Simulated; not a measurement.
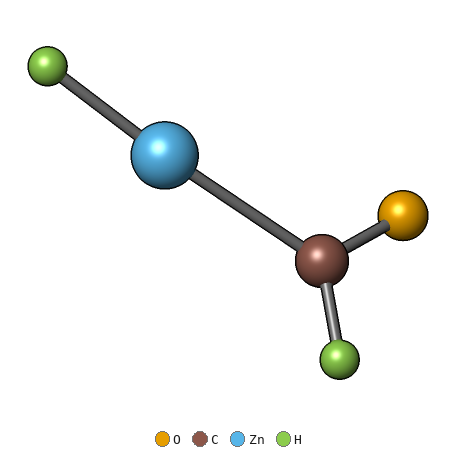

Ball-and-stick drawing of a structure. Every bond is drawn as one stick, whatever its order.

The geometry was computed by an optimisation with PBE0-D4/def2-TZVP. No frequency run is at hand to confirm it as a minimum.

Description:

Formula CH₂OZn. This geometry has Cs symmetry. All atoms lie on one plane. Coordination: 1 C trigonal planar; 1 Zn linear.

The PBE0-D4/def2-TZVP run behind this (5 atoms in its input) took 19 s (wall time) on 2 threads of Arm Neoverse V1. The host was shared, and the program was a development build.
